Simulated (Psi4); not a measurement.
# MP3/cc-pVDZ run of C4H6 (SMILES C=C=CC)

What is the energy change on altering one bond length of C4H6 at MP3/cc-pVDZ? 

The results are computed with Psi4 1.11.

1 further run of the same task is left out (set aside as unsound or not needed).

## Step 1: The molecule

C4H6 has 10 atoms, charge 0, and is taken as a singlet. SMILES: `C=C=CC`. The shape is that of a PBE0-D4/def2-TZVP optimisation.

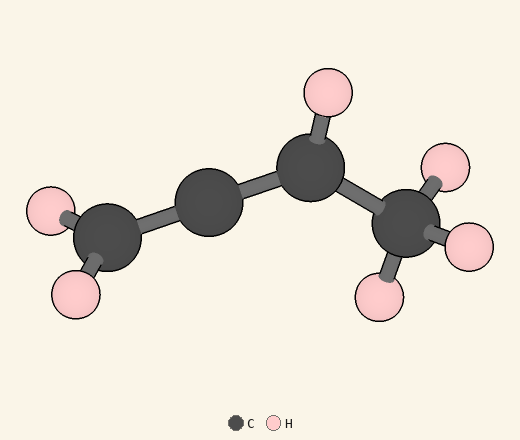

Viewed from a chosen angle; carbon dark grey, hydrogen pink.

## Step 2: The energy at MP3/cc-pVDZ

c4h6.json reads:

```json
{
 "schema_name": "qcschema_input",
 "schema_version": 1,
 "molecule": {
  "schema_name": "qcschema_molecule",
  "schema_version": 2,
  "symbols": ["C", "C", "C", "C", "H", "H", "H", "H", "H", "H"],
  "geometry": [-1.94295971, 3.09952879, -1.526294, -0.40634781, 1.23962254, -1.05630021, 1.12557757, -0.62330726, -0.577557, 0.97147041, -2.29917308, 1.69761657, -3.66334748, 2.81399117, -2.60683939, -1.55333598, 4.99945944, -0.85753882, 2.63374909, -0.99764311, -1.92604666, 0.71945653, -4.27306761, 1.13731277, -0.60091401, -1.7615838, 2.9145246, 2.71670807, -2.19778928, 2.80114103],
  "molecular_charge": 0,
  "molecular_multiplicity": 1,
  "fix_symmetry": "c1",
  "fix_com": true,
  "fix_orientation": true
 },
 "driver": "energy",
 "model": {
  "method": "mp3",
  "basis": "cc-pVDZ"
 },
 "keywords": {
  "reference": "rhf",
  "puream": true,
  "e_convergence": 1e-09,
  "d_convergence": 1e-08,
  "scf_type": "pk",
  "num_frozen_docc": 4,
  "mp_type": "conv"
 }
}
```

Launch:

```
psi4 --qcschema c4h6.json -n 1 --memory 2200MB
```

stdout:

```text
[...]
  Running in c1 symmetry.
[...]
  Nuclear repulsion =  102.773155513353743
[...]
  Multiplicity = 1
[...]
  Nalpha       = 15
  Nbeta        = 15
[...]
    Number of basis functions: 86
[...]
   @RHF iter   1:  -154.81291809971322   -7.77809e-01   4.21483e-03 DIIS/ADIIS
[...]
   @RHF iter  12:  -154.91318368621035   -8.52651e-13   2.77258e-09 DIIS
[...]
    Orbital Energies [Eh]
    ---------------------
    Doubly Occupied:
       1A    -11.251307     2A    -11.241869     3A    -11.235860
       4A    -11.233699     5A     -1.087164     6A     -0.998639
       7A     -0.889807     8A     -0.698940     9A     -0.635199
      10A     -0.601102    11A     -0.571311    12A     -0.565989
      13A     -0.524482    14A     -0.369793    15A     -0.356988
[...]
  @RHF Final Energy:  -154.91318368621035
   => Energetics <=
    Nuclear Repulsion Energy =            102.7731555133537427
    One-Electron Energy =                -410.8483764089331203
    Two-Electron Energy =                 153.1620372093690321
    Total Energy =                       -154.9131836862103455
[...]
 Multipole Moments:
 ------------------------------------------------------------------------------------
     Multipole            Electronic (a.u.)      Nuclear  (a.u.)        Total (a.u.)
 ------------------------------------------------------------------------------------
 L = 1.  Multiply by 2.5417464519 to convert [e a0] to [Debye]
 Dipole X            :          1.3277817           -1.2612410            0.0665407
 Dipole Y            :         -7.2127681            7.0833927           -0.1293754
 Dipole Z            :          7.3938767           -7.3126543            0.0812224
 Magnitude           :                                                    0.1666215
[...]
	SCS-MP2 Total Energy (a.u.)        :  -155.44420725272499
	SOS-MP2 Total Energy (a.u.)        :  -155.44286731580880
[...]
	SOS-PI-MP2 Total Energy (a.u.)     :  -155.48361221039329
[...]
	MP2 Total Energy (a.u.)            :  -155.44688712655736
[...]
	SCS-MP3 Total Energy (a.u.)        :  -155.45408439272023
[...]
	MP3 Total Energy (a.u.)            :  -155.48639568653834
[...]
```

The result, in JSON:

```text
{
 "driver": "energy",
 "model": {
  "method": "mp3",
  "basis": "cc-pVDZ"
 },
 "success": true,
 "return_result": -155.48639568653834,
 "properties": {
  "calcinfo_nbasis": 86,
  "calcinfo_nmo": 86,
  "calcinfo_nalpha": 15,
  "calcinfo_nbeta": 15,
  "calcinfo_natom": 10,
  "nuclear_repulsion_energy": 102.77315551335374,
  "return_energy": -155.48639568653834,
  "scf_one_electron_energy": -410.8483764089331,
  "scf_two_electron_energy": 153.16203720936903,
  "scf_dipole_moment": [0.0665406797029593, -0.12937536085603618, 0.08122238307213081],
  "scf_total_energy": -154.91318368621035,
  "scf_iterations": 12,
  "mp2_same_spin_correlation_energy": -0.12625449450205933,
  "mp2_opposite_spin_correlation_energy": -0.4074489458449657,
  "mp2_singles_energy": 0.0,
  "mp2_doubles_energy": -0.5337034403470251,
  "mp2_correlation_energy": -0.5337034403470113,
  "mp2_total_energy": -155.44688712655736
 }
}
```

Run time: 11 s. Hardware: 1 thread of AMD EPYC 7B13 (Zen 3), shared host; peak memory 0.56 GiB.

## Step 3: The distorted shape

c4h6.inp reads:

```
memory 2200 MB

molecule {
  0 1
  C     -1.131253     1.137532    -0.984614
  C     -0.318113     0.153312    -0.735904
  C      0.492547    -0.832508    -0.482564
  C      0.410997    -1.719338     0.721406
  H     -2.041643     0.986432    -1.556414
  H     -0.821990     2.645600    -0.453790
  H      1.290637    -1.030598    -1.196154
  H      0.277637    -2.763878     0.424906
  H     -0.421073    -1.434858     1.365366
  H      1.334537    -1.665688     1.305366
  symmetry c1
  no_reorient
  no_com
}

set {
  puream          true
  e_convergence   1e-09
  d_convergence   1e-08
  scf_type        pk
  num_frozen_docc 4
  mp_type         conv
}

energy_value, wavefunction = energy("mp3/cc-pVDZ", return_wfn=True)
```

Launch:

```
psi4 c4h6.inp c4h6.out -n 1
```

c4h6.out:

```text
[...]
  Running in c1 symmetry.
[...]
  Nuclear repulsion =  101.251029447225150
[...]
  Multiplicity = 1
[...]
  Nalpha       = 15
  Nbeta        = 15
[...]
    Number of basis functions: 86
[...]
   @RHF iter   1:  -154.70448761473068   -9.05438e-01   4.43176e-03 DIIS/ADIIS
[...]
   @RHF iter  12:  -154.82609407255157   -2.50111e-12   6.58943e-09 DIIS
[...]
    Orbital Energies [Eh]
    ---------------------
    Doubly Occupied:
       1A    -11.280506     2A    -11.256033     3A    -11.252756
       4A    -11.238806     5A     -1.091643     6A     -0.994905
       7A     -0.888477     8A     -0.694109     9A     -0.636552
      10A     -0.579528    11A     -0.575504    12A     -0.530538
      13A     -0.494276    14A     -0.375572    15A     -0.349823
[...]
  @RHF Final Energy:  -154.82609407255157
   => Energetics <=
    Nuclear Repulsion Energy =            101.2510294472251502
    One-Electron Energy =                -407.6761912868481090
    Two-Electron Energy =                 151.5990677670713751
    Total Energy =                       -154.8260940725515695
[...]
 Multipole Moments:
 ------------------------------------------------------------------------------------
     Multipole            Electronic (a.u.)      Nuclear  (a.u.)        Total (a.u.)
 ------------------------------------------------------------------------------------
 L = 1.  Multiply by 2.5417464519 to convert [e a0] to [Debye]
 Dipole X            :          7.0281689           -6.9104015            0.1177674
 Dipole Y            :         20.0699903          -20.4638480           -0.3938577
 Dipole Z            :         17.0776944          -17.0090016            0.0686928
 Magnitude           :                                                    0.4167874
[...]
	SCS-MP2 Total Energy (a.u.)        :  -155.36800650987911
	SOS-MP2 Total Energy (a.u.)        :  -155.36703697850157
[...]
	SOS-PI-MP2 Total Energy (a.u.)     :  -155.40864797126696
[...]
	MP2 Total Energy (a.u.)            :  -155.36994557263415
[...]
	SCS-MP3 Total Energy (a.u.)        :  -155.37786192600751
[...]
	MP3 Total Energy (a.u.)            :  -155.40936723714773
[...]
```

Wall time 11 s (1 thread of AMD EPYC 7B13 (Zen 3), shared host); peak memory 0.56 GiB.

## Step 4: Results

At MP3/cc-pVDZ, 4 core orbitals frozen:

| quantity | value |
| --- | --- |
| first shape: total energy | -155.48640 Eh |
| first shape: HOMO energy (Hartree–Fock orbitals) | -9.71 eV |
| first shape: LUMO energy (Hartree–Fock orbitals) | 4.49 eV |
| first shape: HOMO–LUMO gap (Hartree–Fock orbitals) | 14.21 eV |
| first shape: correlation energy (4 core orbitals frozen) | -573.2 mEh |
| distorted shape: total energy | -155.40937 Eh |
| distorted shape: HOMO energy (Hartree–Fock orbitals) | -9.52 eV |
| distorted shape: LUMO energy (Hartree–Fock orbitals) | 2.81 eV |
| distorted shape: HOMO–LUMO gap (Hartree–Fock orbitals) | 12.33 eV |
| distorted shape: correlation energy (4 core orbitals frozen) | -583.3 mEh |
| energy change with the C1–H6 bond stretched from 1.086 to 1.628 Å | 2.096 eV |

What this shows: With the C1–H6 bond stretched from 1.086 to 1.628 Å the energy rises by 2.10 eV (48 kcal/mol). The first shape isn't relaxed at this level, so the change isn't measured from a minimum.
